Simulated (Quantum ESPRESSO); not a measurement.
# Which band structure is which?

SiF and SiCl in single layers of one structure, both from a PBE calculation by Quantum ESPRESSO. They differ in one element alone, F and Cl, which stand in one column of the periodic table. Each panel has its zero at its own valence-band top.

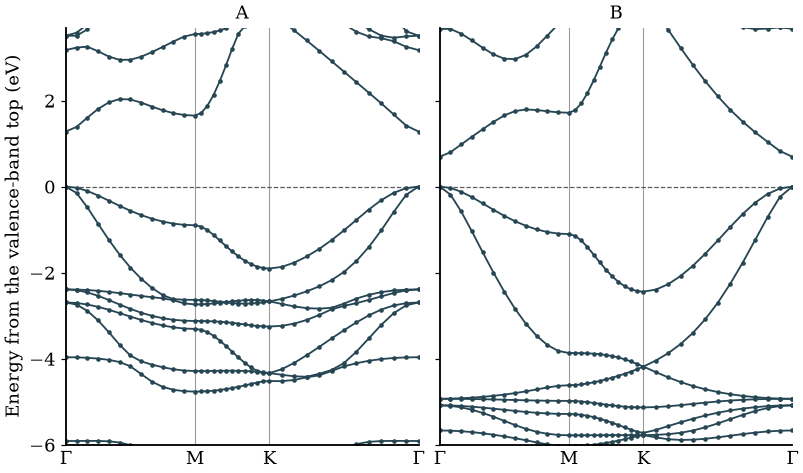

**Which panel shows which compound? The gap rises down the column in these runs.**

A is SiCl and B is SiF.

```
compound  a (Å)  gap on the path (eV)    kind  valence top  conduction bottom
     SiF   3.97                  0.69  direct            Γ                  Γ
    SiCl   3.94                  1.28  direct            Γ                  Γ
```

Both gaps are direct on this path.

Wall times in the study that this comes from, which may hold more runs than are used here (Quantum ESPRESSO's pw.x, PBE, 4 atoms, cutoff 40 Ry), on shared hosts:

| run | formula | k-mesh | hardware | wall time |
| --- | --- | --- | --- | --- |
| SCF | SiF | 12×12×1 | 4 MPI ranks of Arm Neoverse V1 | 13 s |
| bands at fixed density | SiF | – | 4 MPI ranks of Arm Neoverse V1 | 18 s |
| SCF | SiCl | 12×12×1 | 4 MPI ranks of Intel Xeon Platinum 8488C (Sapphire Rapids) | 20 s |
| bands at fixed density | SiCl | – | 4 MPI ranks of Intel Xeon Platinum 8488C (Sapphire Rapids) | 27 s |

Each time is that of one step. Some steps read the files of earlier runs, which need not all be listed here.

[This study's Quantum ESPRESSO runs used version 7.5.]
